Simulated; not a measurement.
Al2SbP3

Input

```
crystal:
  lattice:
    - [3.7112543467, 0.0, 0.0]
    - [-1.8556271733, 3.2140405441, 0.0]
    - [0.0, 0.0, 8.9294677812]
  atoms:
    - { symbol: Al, position: [0.3333333333, 0.6666666667, 0.6559941891] }
    - { symbol: Al, position: [0.6666666667, 0.3333333333, 0.3440058109] }
    - { symbol: Sb, position: [0.0, 0.0, 0.0] }
    - { symbol: P, position: [0.3333333333, 0.6666666667, 0.1892672225] }
    - { symbol: P, position: [0.6666666667, 0.3333333333, 0.8107327775] }
    - { symbol: P, position: [0.0, 0.0, 0.5] }
kpoints:
  mp_grid: { grid: [12, 12, 4] }
hamiltonian:
  xc: r2scan
  dispersion: rvv10
scf:
  occupations: { method: fermi_dirac, width: 0.03 }
relax:
  f_tol: 0.01
  cell: {}
  max_steps: 120
output:
  write_density: true
  write_potential: true
  elf: true
  volumetric_format: npy
```

Launched as:

```sh
dft run input.yaml --threads 2 --pin off --max-ram 2211MiB --backend cpu --events-out ev --progress --plain --runs-dir out
```

Below, planes, directions and counts refer to the conventional cell (a = 3.70 Å, b = 3.70 Å, c = 9.05 Å, α = 90.00°, β = 90.00°, γ = 120.00°).

The fields are those of the run's last geometry, not of the input's.

Space group P-3m1; a cell that goes back to a database of computed crystals (as listed there, or changed since), not necessarily the ambient phase; started from the K2NaCl3-164 prototype, which need not be the ambient phase.

Method: DFT, r2SCAN+rVV10, plane waves, PAW.

In a PAW calculation such maps are meaningful between the atoms, not at the nuclei.

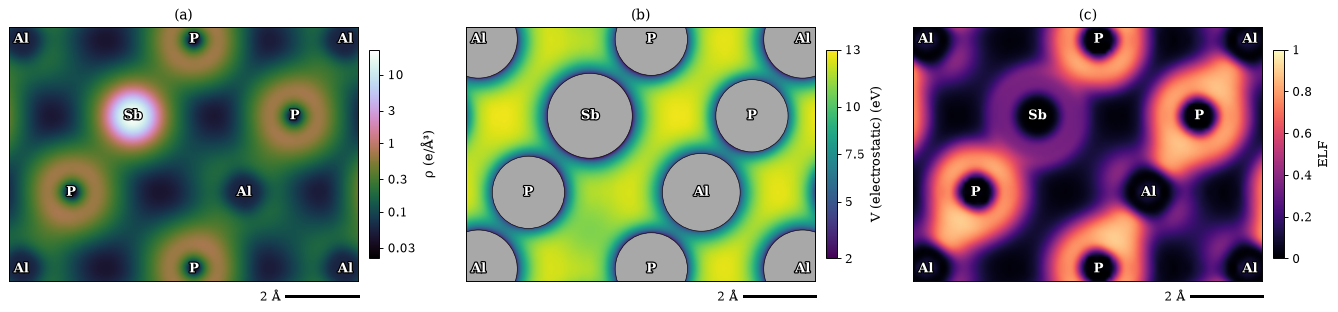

Figure 1. (a) valence pseudo-density; (b) electrostatic potential energy of an electron; (c) ELF on the (110) plane of the conventional cell. Grey discs cover the atomic cores in the potential map.

Q: Interpret the plot.

A:
- Atoms in the plane: Al, Sb and P.
- Al–P (2.55 Å): the density is about 0.37 e/Å³ at the midpoint; the ELF peaks at about 0.90 in the valence shell of P, 0.9 Å from its nucleus, and is about 0.85 at the midpoint.
- Sb–P (2.74 Å): ρ is about 0.37 e/Å³ halfway; the ELF peaks at about 0.80 in the valence shell of P, 0.9 Å from its nucleus, and is about 0.60 at the midpoint.
- Between the atoms the lowest density in this plane is 0.04 e/Å³.
- Outside the cores the potential energy rises away from the atoms and is highest about 2.1 Å from the nearest atoms; its zero is arbitrary.

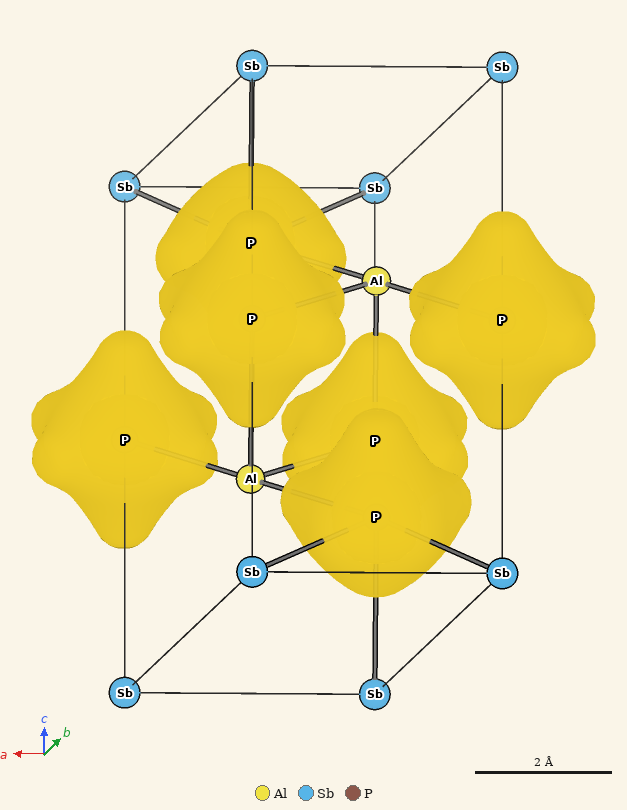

Figure 2. Isosurface of the electron localisation function at 0.7 (yellow), seen at an oblique angle. Only the valence region is drawn (cores and ρ < 0.01 e/Å³ removed). Sticks mark near contacts.

Q: Where are the electrons localised?

A: The surface consists of three regions on P in which the atom's valence shell and bonds are merged, counted in one cell of 6 atoms. Any copies at cell faces, edges or corners count once.

The r2SCAN+rVV10 relaxation behind this (6 atoms in its input) took 70 s of wall time on 2 threads of Arm Neoverse V1, with a peak memory of 0.85 GiB. The host was shared, and the program was a development build.
